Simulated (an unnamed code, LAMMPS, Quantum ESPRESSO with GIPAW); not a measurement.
# Si11B4O28: predicting 17O, 29Si and 11B parameters site by site

The model is an amorphous boron-doped silica of 43 atoms, Si11B4O28, relaxed by DFT.

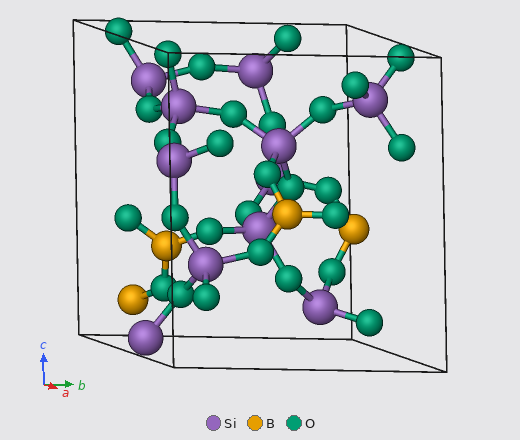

The relaxed model (silicon purple, boron orange, oxygen teal).

```csv
atom,surroundings,further,mean bond (Å),bridge angle (°)
Si1,Q4,next 4 Si,1.639,146
Si2,Q4,next 4 Si,1.621,153
Si3,Q4,next 4 Si,1.627,141
Si4,Q4,"next 1 B, 3 Si",1.638,147
Si5,Q4,next 4 Si,1.625,154
Si6,Q4,"next 2 B, 2 Si",1.630,137
Si7,Q4,next 4 Si,1.641,144
Si8,Q4,"next 1 B, 3 Si",1.633,133
Si9,Q4,"next 2 B, 2 Si",1.627,144
Si10,Q4,"next 1 B, 3 Si",1.626,151
Si11,Q4,"next 1 B, 3 Si",1.632,136
B12,B[3],"next 1 B, 2 Si",1.373,137
B13,B[3],"next 2 B, 1 Si",1.375,129
B14,B[3],next 3 Si,1.375,134
B15,B[3],"next 1 B, 2 Si",1.377,133
O16,bridging B-O-Si,-,1.503,131
O17,bridging Si-O-Si,-,1.624,147
O18,bridging Si-O-Si,-,1.627,150
O19,bridging Si-O-Si,-,1.637,134
O20,bridging Si-O-Si,-,1.620,159
O21,bridging Si-O-Si,-,1.630,141
O22,bridging Si-O-Si,-,1.637,151
O23,bridging Si-O-Si,-,1.623,147
O24,bridging Si-O-Si,-,1.651,153
O25,bridging B-O-Si,-,1.505,139
O26,bridging Si-O-Si,-,1.628,134
O27,bridging B-O-Si,-,1.505,137
O28,bridging Si-O-Si,-,1.654,137
O29,bridging Si-O-Si,-,1.627,145
O30,bridging B-O-Si,-,1.501,148
O31,bridging Si-O-Si,-,1.612,174
O32,bridging B-O-B,-,1.377,132
O33,bridging B-O-Si,-,1.505,136
O34,bridging B-O-Si,-,1.506,129
O35,bridging Si-O-Si,-,1.621,144
O36,bridging Si-O-Si,-,1.627,140
O37,bridging Si-O-Si,-,1.624,147
O38,bridging Si-O-Si,-,1.640,135
O39,bridging Si-O-Si,-,1.623,162
O40,bridging B-O-B,-,1.377,127
O41,bridging Si-O-Si,-,1.632,134
O42,bridging B-O-Si,-,1.502,131
O43,bridging B-O-Si,-,1.509,130
```

Q: Estimate the NMR parameters of these atoms (PBE; GIPAW shieldings, PAW field gradients).

To turn shieldings into shifts, lines fitted to measured solids are used. 17O: δ = (263.5 − σ) / 1.182, zero at liquid water, fitted to 7 measured sites in Al2O3, Li2SO4·H2O, MgO, Na2Si2O5 and SiO2, with a scatter of 5.0 ppm (standard error over the points kept); 29Si: δ = (307.6 − σ) / 1.246, zero at TMS, fitted to 11 measured sites in Al2Si2O5(OH)4, Al2SiO5, BaSiO3, Li2Si2O5, LiAlSi2O6, Mg3Si4O10(OH)2, Na2Si2O5, SiO2 and SrLi2SiO4 and others, with a scatter of 1.4 ppm (standard error over the points kept); 11B: δ = (94.1 − σ) / 0.982, zero at BF3·OEt2, fitted to 4 measured sites in BN, Ca(BH4)2, CaB2Si2O8 and Na2Al2B2O7, with a scatter of 0.19 ppm (standard error over the points kept). Those crystals were relaxed in atoms and cell by the unnamed code on the PAW set used for this model (soft_1). The σ that goes into the lines is σ_iso plus the shape term of a spherical sample, 6.9 ppm here. The silicon line rests on four-coordinate oxides alone. NaBH4 (an ordered model of a disordered phase, 8 ppm off the line) was left out of the boron fit. Of the shifts, some of 29Si (fitted from -108.5 to -68 ppm) lie beyond the fitted range, where the error can exceed the scatter.

σ_iso holds no macroscopic shape term. C_Q is for 17O and 11B.

| atom | σ_iso (ppm) | span (ppm) | δ_iso (ppm) | C_Q (MHz) | η_Q |
| --- | --- | --- | --- | --- | --- |
| Si1 | 435.8 | 21.1 | -108.4 | - | - |
| Si2 | 441.2 | 14.4 | -112.7 | - | - |
| Si3 | 430.3 | 16.5 | -104.0 | - | - |
| Si4 | 438.0 | 30.3 | -110.2 | - | - |
| Si5 | 444.3 | 13.9 | -115.3 | - | - |
| Si6 | 428.5 | 22.2 | -102.6 | - | - |
| Si7 | 435.0 | 16.6 | -107.8 | - | - |
| Si8 | 420.7 | 26.6 | -96.3 | - | - |
| Si9 | 438.1 | 19.7 | -110.2 | - | - |
| Si10 | 441.9 | 29.8 | -113.4 | - | - |
| Si11 | 427.1 | 35.5 | -101.4 | - | - |
| B12 | 75.3 | 10.5 | 12.2 | 2.52 | 0.11 |
| B13 | 72.2 | 4.5 | 15.3 | 2.49 | 0.10 |
| B14 | 74.1 | 9.0 | 13.3 | 2.60 | 0.03 |
| B15 | 73.7 | 9.1 | 13.8 | 2.58 | 0.15 |
| O16 | 169.4 | - | 73.8 | -6.02 | 0.51 |
| O17 | 199.0 | - | 48.8 | -6.28 | 0.18 |
| O18 | 208.0 | - | 41.1 | -6.43 | 0.18 |
| O19 | 200.7 | - | 47.4 | -5.78 | 0.32 |
| O20 | 228.3 | - | 23.9 | -6.83 | 0.10 |
| O21 | 206.6 | - | 42.3 | -6.16 | 0.11 |
| O22 | 210.4 | - | 39.1 | -6.97 | 0.02 |
| O23 | 216.0 | - | 34.4 | -6.44 | 0.25 |
| O24 | 201.1 | - | 47.0 | -7.30 | 0.24 |
| O25 | 177.4 | - | 67.1 | -6.32 | 0.48 |
| O26 | 195.1 | - | 52.1 | -5.40 | 0.38 |
| O27 | 179.7 | - | 65.1 | -6.41 | 0.56 |
| O28 | 200.4 | - | 47.6 | -7.02 | 0.26 |
| O29 | 210.5 | - | 39.0 | -6.25 | 0.18 |
| O30 | 184.2 | - | 61.3 | -6.91 | 0.64 |
| O31 | 219.5 | - | 31.4 | -6.79 | 0.06 |
| O32 | 146.4 | - | 93.3 | -6.24 | 0.50 |
| O33 | 171.9 | - | 71.7 | -6.31 | 0.76 |
| O34 | 179.6 | - | 65.2 | -6.03 | 0.56 |
| O35 | 212.7 | - | 37.2 | -6.19 | 0.20 |
| O36 | 212.0 | - | 37.8 | -6.03 | 0.33 |
| O37 | 209.0 | - | 40.3 | -6.30 | 0.20 |
| O38 | 204.5 | - | 44.1 | -6.15 | 0.21 |
| O39 | 212.8 | - | 37.1 | -6.75 | 0.09 |
| O40 | 135.6 | - | 102.4 | -5.80 | 0.25 |
| O41 | 195.2 | - | 52.0 | -5.89 | 0.38 |
| O42 | 176.4 | - | 67.8 | -6.35 | 0.89 |
| O43 | 158.7 | - | 82.8 | -6.03 | 0.61 |

Over the 11 sites of class Q4, δ_iso falls with the mean bridging angle, by 0.81 ppm for each degree (correlation -0.97). A cell this small, quenched at 100 K/ps, samples local units but gives no reliable shares of them. Strain and the lack of motion tend to raise the couplings of tetrahedral and modifier sites above measured ones. In tests on four oxide crystals this set-up gave field gradients 4 to 9 % above those of a second PAW code at oxygen, and 6 % below at Al in corundum. The response used a single k-point, (¼, ¼, ¼). In tests on three oxide cells of about 25 atoms that left errors of 1 to 3.5 ppm on Si and Al, under 1 ppm on B, Li and H and 5 to 12 ppm on O (r.m.s., against a shifted 2×2×2 mesh); other nuclei were not tested. Spans missed by up to 10 ppm on Si and Al and by tens of ppm on O, so none are given for anions.

Measured cost of this study's runs, whether or not they are used above (PBE, Si11B4O28, 43 atoms), on shared hosts:

| program | run | k-mesh | cutoff | hardware | wall time |
| --- | --- | --- | --- | --- | --- |
| unnamed code | SCF and fields at the nuclei | 2×2×2 | 420 eV | 6 threads of Intel Xeon at 2.30GHz | 17 s |

Each time is that of one step. Some steps read the files of earlier runs, which need not all be listed here.

[Logs are printed without paths, hosts, clocks, repeated set-up lines and the standing remarks that a program may print on its own settings, such as how far it seeks lower states.]

[Hosts, paths, dates, database ids (printed as entryN), source tags and the programs' standing remarks are cut or masked in the printed files.]

[Where a shifted k mesh is named, it is that of the shielding runs; field gradients and relaxations by the unnamed code can have run on the unshifted mesh.]

[This study's Quantum ESPRESSO runs used a patched development version (8.0dev).]
